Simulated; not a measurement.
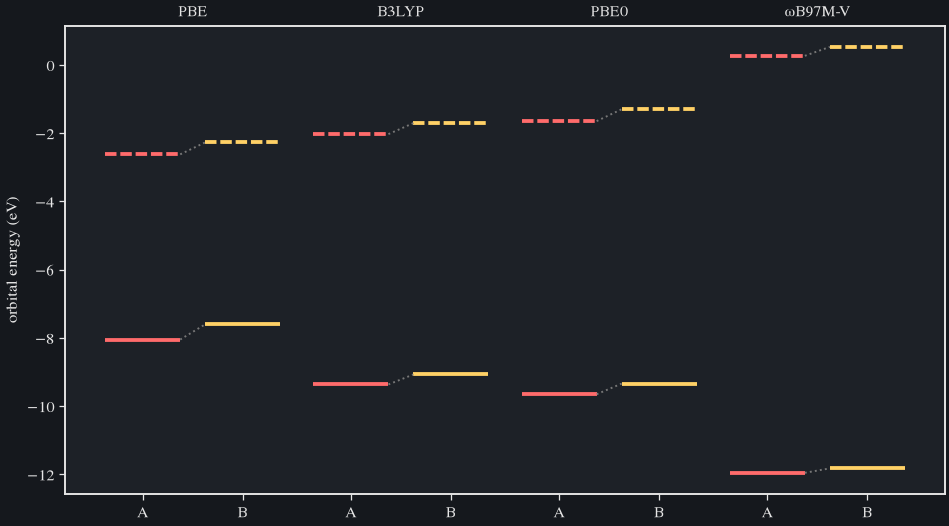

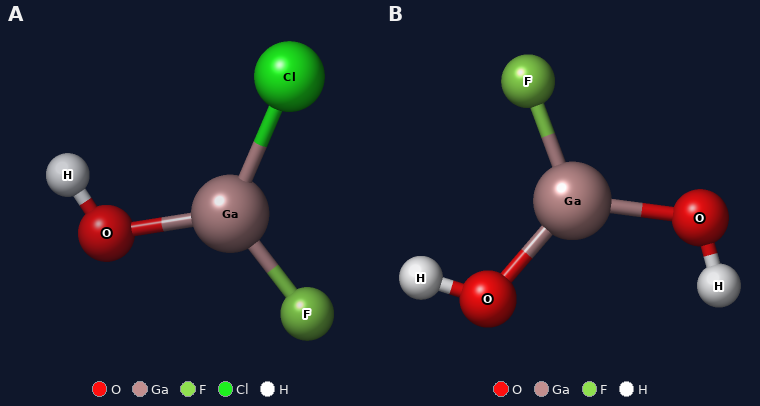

One change: A, GaHOClF (SMILES [OH][Ga]([F])[Cl]), becomes B, GaH₂O₂F (SMILES [OH][Ga]([OH])[F]). Cl on Ga is replaced by OH. HOMO (solid) and LUMO (dashed) computed in def2-TZVPP at PBE0-D4/def2-TZVP geometries, both minima by their frequencies, gas phase. Empty levels above zero depend strongly on the basis.

### What does the change do to HOMO and LUMO?

PBE: the HOMO rises by 0.45 eV, the LUMO rises by 0.35 eV, and the separation goes from 5.43 to 5.33 eV. B3LYP: the HOMO rises by 0.29 eV, the LUMO rises by 0.32 eV, and the separation goes from 7.34 to 7.37 eV. PBE0: the HOMO rises by 0.31 eV, the LUMO rises by 0.35 eV, and the separation goes from 8.01 to 8.04 eV. ωB97M-V: the HOMO rises by 0.13 eV, the LUMO rises by 0.26 eV, and the separation goes from 12.22 to 12.35 eV.

### Do the functionals agree on the effect?

They agree on the direction for both levels; the HOMO shift lies between 0.13 and 0.45 eV and the LUMO shift between 0.26 and 0.35 eV, while the separations themselves differ by up to 7.0 eV between functionals.
